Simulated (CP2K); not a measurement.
# Al2H4 (SMILES [AlH2][AlH2]) at PM6

Aim: the energy change on altering one bond length of Al2H4 at PM6, from 2 runs. 

The calculation is run with CP2K 2026.2.

3 further runs of the same task are left out: 1 that didn't finish, 2 set aside as unsound or not needed.

**1. The system as given**

The species is Al2H4 (6 atoms), meant as a singlet with charge 0. As SMILES, `[AlH2][AlH2]`. Geometry: a GFN2-xTB relaxation, a rough one for these elements and not checked as a minimum.

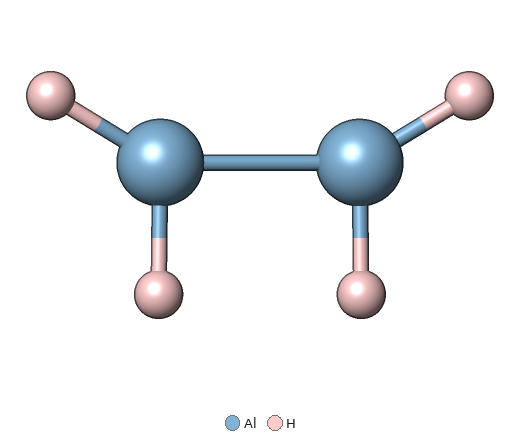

Viewed from a chosen angle; aluminium light blue, hydrogen pink.

**2. The energy at PM6**

Input file gas.inp:

```
&global
   project_name gas
   run_type ENERGY
   print_level MEDIUM
&end global
&force_eval
   method QS
   &dft
      charge 0
      multiplicity 1
      &qs
         method PM6
         eps_default 1.0E-10
         &se
            &coulomb
               cutoff [angstrom] 50
               rc_range [angstrom] 0
            &end coulomb
            &exchange
               cutoff [angstrom] 50
               rc_range [angstrom] 0
            &end exchange
         &end se
      &end qs
      &poisson
         periodic NONE
         poisson_solver ANALYTIC
      &end poisson
      &scf
         scf_guess ATOMIC
         eps_scf 1.0E-06
         max_scf 150
         added_mos 4
         &diagonalization
            algorithm STANDARD
         &end diagonalization
         &mixing
            method DIRECT_P_MIXING
            alpha 0.4
         &end mixing
      &end scf
      &print
         &moments
            periodic F
            reference COM
            max_moment 1
         &end moments
         &mo ON
            energies T
            occupation_numbers T
            ndigits 6
            &each
               qs_scf 0
            &end each
            add_last NUMERIC
         &end mo
         &hirshfeld OFF
         &end hirshfeld
      &end print
   &end dft
   &subsys
      &cell
         abc [angstrom] 15.9 16.4 13.5
         periodic NONE
      &end cell
      &coord
         UNIT bohr
         Al    -1.6139962    -1.7905911     0.0198043
         Al     0.8501500     2.2088820     0.4597893
         H     -4.1498008    -3.3412248     0.5189188
         H      0.6922067    -3.0973556    -1.4441665
         H      3.1966796     0.9678232    -0.9972274
         H      1.0247418     5.0524852     1.4428815
      &end coord
      &topology
         &center_coordinates
         &end center_coordinates
      &end topology
   &end subsys
&end force_eval
```

The run is started by

```bash
$ OMP_NUM_THREADS=1 cp2k.psmp -i gas.inp -o gas.out
```

The log of the run:

```text
CP2K| version string:                                       CP2K version 2026.2
[...]
 GLOBAL| Method name                                                        CP2K
[...]
 GLOBAL| Run type                                                         ENERGY
[...]
                             - Atoms:                                          6
[...]
                             - Spherical basis functions:                     22
[...]
 Number of electrons:                                                         10
[...]
     1 P_Mix/Diag. 0.40E+00    0.0     0.69440652        -2.8889877469 -2.89E+00
[...]
    13 DIIS/Diag.  0.31E-06    0.0     0.00000063        -5.4929697012 -2.09E-10
  *** SCF run converged in    13 steps ***
  Core-core repulsion energy [eV]:                            210.69930528694218
  Core Hamiltonian energy [eV]:                              -222.72390128140930
  Two-electron integral energy [eV]:                         -274.89342211550792
  Electronic energy [eV]:                                    -360.17061233916326
  Total energy [eV]:                                         -149.47130705222108
  Atomic reference energy [eV]:                               157.04333226605655
  Heat of formation [kcal/mol]:                               174.61506346271713
[...]
 SE_DIPOLE| Moment [Debye]          0.78528684      -0.43003399      -0.49308887
 SE_DIPOLE| Derivative [a.u.]       0.00000000       0.00000000       0.00000000
 ENERGY| Total FORCE_EVAL ( QS ) energy [hartree]             -5.492969701215969
[...]
```

Run time: 1.7 s. Hardware: 1 thread of AMD EPYC, shared host; peak memory 0.18 GiB.

**3. The distorted shape, same level**

Input file run.inp:

```
&GLOBAL
   PROJECT run
   RUN_TYPE ENERGY
   PRINT_LEVEL MEDIUM
&END GLOBAL
&FORCE_EVAL
   METHOD Quickstep
   &DFT
      &QS
         METHOD PM6
         EPS_DEFAULT 1.0E-10
         &SE
            &COULOMB
               CUTOFF [angstrom] 50
               RC_RANGE [angstrom] 0
            &END COULOMB
            &EXCHANGE
               CUTOFF [angstrom] 50
               RC_RANGE [angstrom] 0
            &END EXCHANGE
         &END SE
      &END QS
      &POISSON
         PERIODIC NONE
         POISSON_SOLVER ANALYTIC
      &END POISSON
      &SCF
         SCF_GUESS ATOMIC
         EPS_SCF 1.0E-06
         MAX_SCF 150
         ADDED_MOS 4
         &DIAGONALIZATION
            ALGORITHM STANDARD
         &END DIAGONALIZATION
         &MIXING
            METHOD DIRECT_P_MIXING
            ALPHA 0.4
         &END MIXING
      &END SCF
      &PRINT
         &MOMENTS
            PERIODIC F
            REFERENCE COM
            MAX_MOMENT 1
         &END MOMENTS
         &MO ON
            ENERGIES T
            OCCUPATION_NUMBERS T
            NDIGITS 6
            &EACH
               QS_SCF 0
            &END EACH
            ADD_LAST NUMERIC
         &END MO
         &HIRSHFELD OFF
         &END HIRSHFELD
      &END PRINT
   &END DFT
   &SUBSYS
      &CELL
         ABC 15.9 16.7 13.6
         PERIODIC NONE
      &END CELL
      &COORD
         UNIT bohr
         Al    -1.6489145    -2.3593023    -0.1768103
         Al     0.8152316     1.6401708     0.2631746
         H     -4.1847191    -3.9099359     0.3223041
         H      0.6572883    -3.6660668    -1.6407812
         H      3.1617613     0.3991120    -1.1938420
         H      1.0247418     5.0524852     1.4428815
      &END COORD
      &TOPOLOGY
         &CENTER_COORDINATES
         &END CENTER_COORDINATES
      &END TOPOLOGY
   &END SUBSYS
&END FORCE_EVAL
```

The run is started by

```bash
$ OMP_NUM_THREADS=1 cp2k.psmp -i run.inp -o run.out
```

The log of the run:

```text
CP2K| version string:                                       CP2K version 2026.2
[...]
 GLOBAL| Method name                                                        CP2K
[...]
 GLOBAL| Run type                                                         ENERGY
[...]
                             - Atoms:                                          6
[...]
                             - Spherical basis functions:                     22
[...]
 Number of electrons:                                                         10
[...]
     1 P_Mix/Diag. 0.40E+00    0.0     0.70473682        -2.9899188056 -2.99E+00
[...]
    15 DIIS/Diag.  0.56E-07    0.0     0.00000008        -5.4577264142 -1.02E-12
  *** SCF run converged in    15 steps ***
  Core-core repulsion energy [eV]:                            204.75842476447201
  Core Hamiltonian energy [eV]:                              -219.57061383423530
  Two-electron integral energy [eV]:                         -267.40019874177034
  Electronic energy [eV]:                                    -353.27071320512044
  Total energy [eV]:                                         -148.51228844064846
  Atomic reference energy [eV]:                               157.04333226605655
  Heat of formation [kcal/mol]:                               196.73055977877539
[...]
 SE_DIPOLE| Moment [Debye]          0.75355827      -0.26298200      -0.41757337
 SE_DIPOLE| Derivative [a.u.]       0.00000000       0.00000000       0.00000000
 ENERGY| Total FORCE_EVAL ( QS ) energy [hartree]             -5.457726414192125
[...]
```

Wall time 1.7 s (1 thread of AMD EPYC, shared host); peak memory 0.18 GiB.

**4. What came out**

At PM6:

| quantity | value |
| --- | --- |
| first shape: total energy | -5.49297 Eh |
| first shape: dipole moment | 1.02 D |
| first shape: HOMO energy | -8.96 eV |
| first shape: LUMO energy | -0.10 eV |
| first shape: HOMO–LUMO gap | 8.85 eV |
| first shape: heat of formation | 174.6 kcal/mol |
| distorted shape: total energy | -5.45773 Eh |
| distorted shape: dipole moment | 0.90 D |
| distorted shape: HOMO energy | -8.92 eV |
| distorted shape: LUMO energy | -0.11 eV |
| distorted shape: HOMO–LUMO gap | 8.81 eV |
| distorted shape: heat of formation | 196.7 kcal/mol |
| energy change with the Al2–H6 bond stretched from 1.595 to 1.914 Å | 0.959 eV |

What this shows: With the Al2–H6 bond stretched from 1.595 to 1.914 Å the energy rises by 0.96 eV (22.1 kcal/mol). The first shape isn't relaxed at this level, so the change isn't measured from a minimum.
